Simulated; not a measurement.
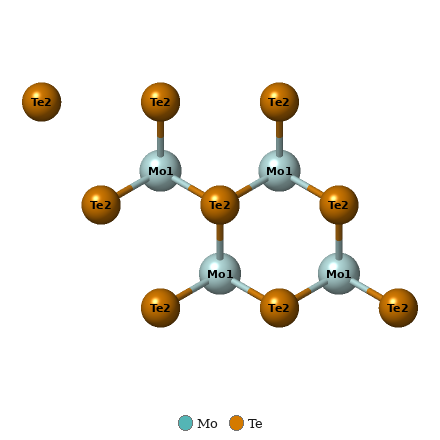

The system is H on a two-dimensional sheet of Te₂Mo of the 1H type (3 atoms of substrate and one adsorbate in a 1 × 1 cell); the picture shows it without the atoms that are moved over the map. H is moved over the surface cell; relaxed at each place: the height of the adsorbate's atoms; substrate rigid; the origin of the map has the adsorbate above Te2. Places are given modulo a cell vector. The map is drawn in real space over the plane of the surface. The grid has 6 × 6 points; 10 points were computed and 26 follow by symmetry. Energies are in eV, from the lowest grid point. Energies and slopes of some neighbouring points disagree (a jump in structure or state, or too coarse a mesh). At some places the adsorbate sinks to or below the level of the top layer. The magnetic moment jumps between some neighbouring points. With one adsorbate in each 1 × 1 cell, its nearest image is 3.5 Å away, so neighbouring adsorbates interact. Theory: DFT PBE+D3(BJ), scalar-relativistic, plane waves, PAW. Settings: cutoff 420 eV, k-mesh 9×9×1, gaussian smearing 0.05 eV, spin-polarised.

Range: position of H4 along the first surface vector from 0.000 to 0.833; position of H4 along the second surface vector from 0.000 to 0.833.

Q: What landscape does the calculation give?

A: The lowest grid point is at a place at or below the level of the top layer, (2/6, 4/6) of the cell vectors. The highest grid point, a place at or below the level of the top layer, (0/6, 3/6) of the cell vectors, lies 1.60 eV above the lowest. At the lowest point the adsorbate has 3 Mo at 2.02 Å as nearest neighbours, at the highest 1 Mo at 1.75 Å and 2 Te at 1.79 Å. Its relaxed height above the top atom is −1.82 Å at the lowest and −0.39 Å at the highest point.

```
second ↓, first →   0/6   1/6   2/6   3/6   4/6   5/6
              5/6  1.11  0.86  0.79  0.79  0.86  1.11
              4/6  0.92  0.79  0.00  0.79  0.92  1.11
              3/6  1.60  0.79  0.79  1.60  1.18  1.18
              2/6  0.92  0.86  0.92  1.18  1.26  1.18
              1/6  1.11  1.11  1.11  1.18  1.18  1.11
              0/6  1.25  1.11  0.92  1.60  0.92  1.11
```

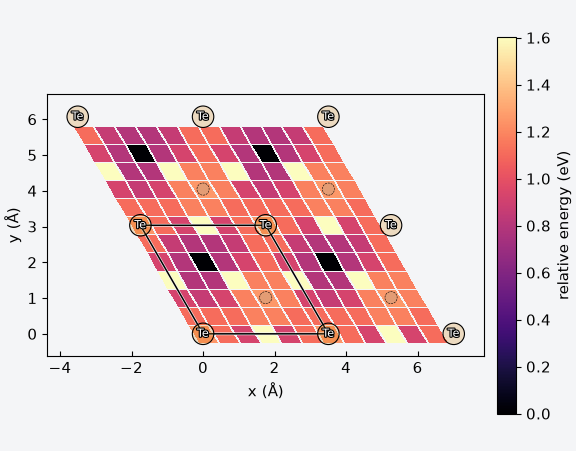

The picture shows one coloured cell a grid point, labelled circles for the atoms of the top layer and small ones for the second layer, the outline of one cell of the 2 × 2 shown.

Each point was launched as `dft run input.yaml --threads 2 --pin off --max-ram 6144MiB --backend cpu --events-out ev --progress --plain --runs-dir out`. The whole map (10 points run) took 11 min on 2 threads of AMD EPYC 7R43 64-Core Processor (Zen 3) (shared host).

PAW datasets: the set soft_1.
